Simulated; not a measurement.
# States layer by layer in K/Fe(100)

The density of states of K/Fe(100), projected onto the atoms of each layer (PBE, 5 × 5 k-points in the plane). Symbols along the top name the layers, the dashed line is the Fermi level. The brightest or darkest 1 % of values share one colour.

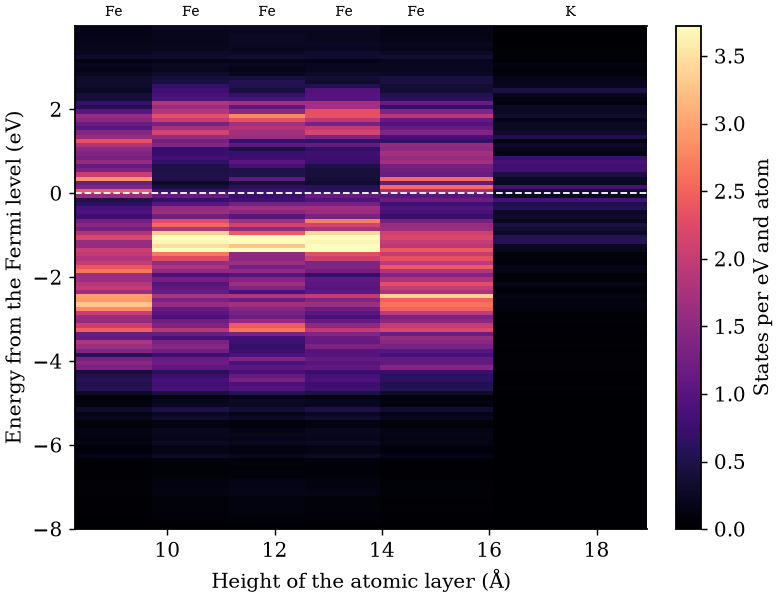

Within 1 eV of the Fermi level the Fe layers at 9.0 and 14.6 Å have the most states, 1.43 per eV and atom, and the K layer at 17.5 Å the fewest, 0.47. There is one K atom to 16.5 Å² of surface. K sits on the upper face alone, in hollows; whether it would rather sit elsewhere isn't told here. The lower face is bare.

Unless a measurement is named, the values are calculated.

Cost of the run (relaxation of atoms and DOS, PBE, spin-polarised, KFe10, 22 atoms, k-mesh 5×5×1, cutoff 420 eV): 9.8 min of wall time on 4 threads of Arm Neoverse V1, shared host.
